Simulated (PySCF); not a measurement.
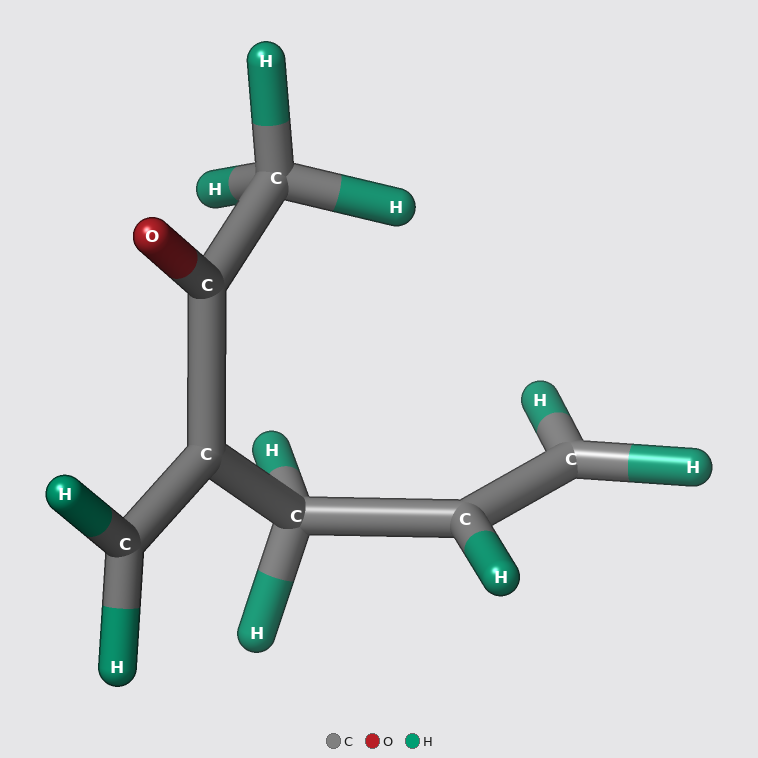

The computed structure is the end point of a PBE0-D3(BJ)/def2-SVP optimisation. No frequency run is at hand to confirm it as a minimum. Level of theory: ωB97X-D/def2-SVPD, gas phase (PySCF 2.14.0). Excitations: vertical, linear response.

Estimate the dipole moment.

3.06 D.

What is the LUMO energy (Kohn–Sham orbital)?

0.12 eV.

What is the mean static polarisability?

88.0 bohr³.

Estimate the HOMO energy (Kohn–Sham orbital).

−9.21 eV.

Time and hardware: the TDDFT wB97X-D/def2-SVPD run behind this (18 atoms in its input) took 2.9 min of wall time on one thread (processor not recorded).
